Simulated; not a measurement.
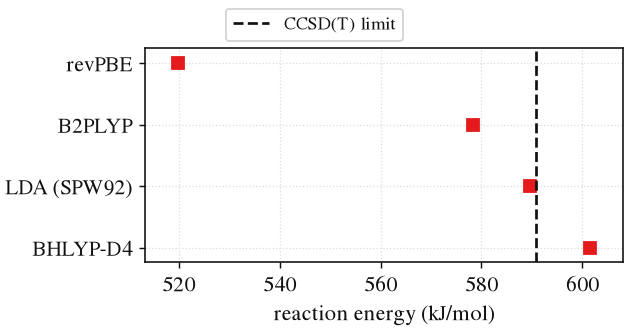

Electronic reaction energy of CH₆ClNOSi (CO[SiH](N)Cl) → CH₅NO (CON) + SiHCl ([SiH]Cl) [singlet] (SMILES in brackets) at several levels (functionals in def2-TZVPP unless a basis is named), isolated molecules at PBE0-D4 triple-zeta geometries, minima by their frequencies, no zero-point or thermal terms. The line is frozen-core CCSD(T) at the basis limit (MP2 extrapolated from triple and quadruple zeta, plus CCSD(T) less MP2 in a smaller set). B2PLYP holds a correlation term that converges slowly with the basis, so part of the distance to the limit is basis error. No dispersion term is added to revPBE and B2PLYP. The limit lies 11.4 kJ/mol from CCSD(T)/def2-TZVPP, so the line itself is uncertain by a part of that.

> What do zero-point energy and temperature add?

Zero-point change −8.2 kJ/mol; at 298.15 K and 1 bar the CCSD(T) limit plus thermal terms gives an enthalpy of reaction of 583.9 and a free energy of 538.1 kJ/mol (harmonic PBE0-D4 modes, ideal gas).

> What range do the values span, the line included?

From 519.9 kJ/mol (revPBE) to 601.6 kJ/mol (BHLYP-D4).

Note: one conformer of each flexible molecule.
